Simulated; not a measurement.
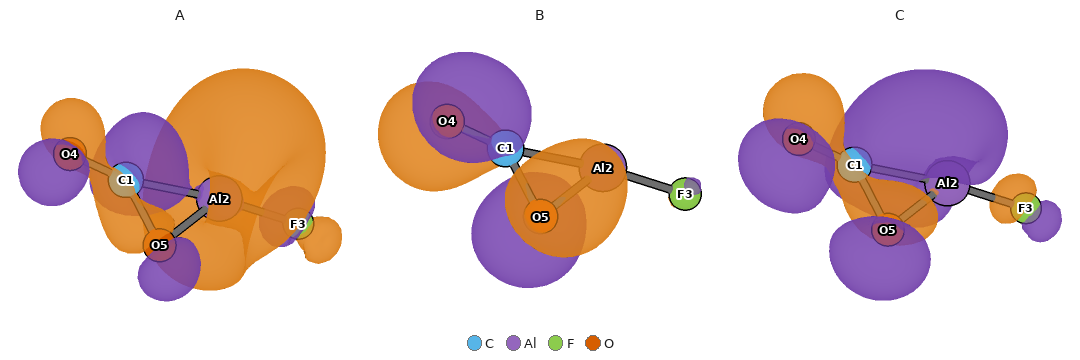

CAlFO₂ (SMILES O=[C]1[O][Al]1[F]). Three frontier orbitals at ±0.08 Å⁻³ᐟ² (orange and purple are the two phases), in no order.

Geometry: B3LYP/6-31G*.

Computed with isolated molecule in a Gaussian basis; Kohn-Sham density functional theory, functional PBE0.

```yaml
atoms:
  - { symbol: C, position_ang: [-2.4348, -0.1551, 1.8633] }
  - { symbol: Al, position_ang: [-0.6684, -0.9519, 1.7177] }
  - { symbol: F, position_ang: [0.7485, -1.7447, 1.4612] }
  - { symbol: O, position_ang: [-3.3718, 0.5072, 2.1574] }
  - { symbol: O, position_ang: [-2.2791, -1.1834, 0.9821] }
```

Order the three orbitals by energy and name them.

Answer. B is the HOMO−1 (−9.96 eV). It lies mainly on O5 (about 45 %), O4 (about 40 %) and C1 (about 10 %); it changes sign across the molecular plane (π type). C is the HOMO (−7.39 eV). By Hirshfeld shares it lies mainly on Al2 (about 30 %), O4 (about 25 %), O5 (about 20 %) and C1 (about 20 %); it is symmetric in the molecular plane (an in-plane orbital: σ, lone-pair or in-plane π type). A is the LUMO (−2.64 eV). By Hirshfeld shares it lies mainly on Al2 (about 60 %), C1 (about 15 %), F3 (about 10 %) and O4 (about 10 %); it is symmetric in the molecular plane (an in-plane orbital: σ, lone-pair or in-plane π type).

What is the HOMO–LUMO gap?

Answer. 4.75 eV between the orbital energies.

Timing: the run behind this (5 atoms in its input) took 10 s (wall time) on one thread of Arm Neoverse V1. Command: `dft run input.yaml --threads 1 --pin off --max-ram 2610MiB --events-out events.jsonl --progress --plain --runs-dir runs`. The host was shared with other jobs. The program was a development build.
